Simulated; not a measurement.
# Atomic motion in the optical modes of Li₃ClO

Li₃ClO in the cubic space group Pm3̄m. The arrows show how the atoms move in three of the vibrations at the zone centre; half a period later all arrows turn round. Modes computed with PBEsol by linear response (a plane-wave cutoff of 420 eV and 8 × 8 × 8 k-points), at the computed lattice constants.

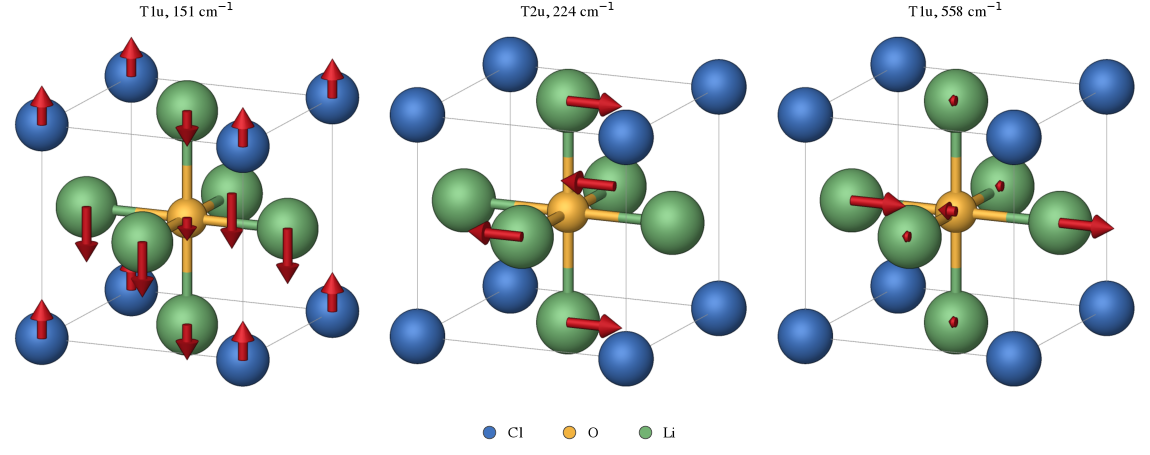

- The T1u mode at 151 cm⁻¹ is threefold, so the motion can also point elsewhere; in it Cl has 48 % of the kinetic energy. It absorbs infrared light.
- The T2u mode at 224 cm⁻¹ is threefold, so the motion can also point elsewhere; in it the Cl atom and the O atom stay at rest and the Li atoms move. It absorbs no infrared light.
- The T1u mode at 558 cm⁻¹ is threefold, so the motion can also point elsewhere; in it only O and Li atoms move. It absorbs infrared light.
- For polar vibrations these are the transverse frequencies; the longitudinal partner, which the crystal's own electric field lifts, lies higher.

Cost of the run (DFPT phonons, PBEsol, Li3ClO, 5 atoms, k-mesh 8×8×8, cutoff 420 eV): 12 s of wall time on 8 threads of Arm Neoverse V2, shared host.
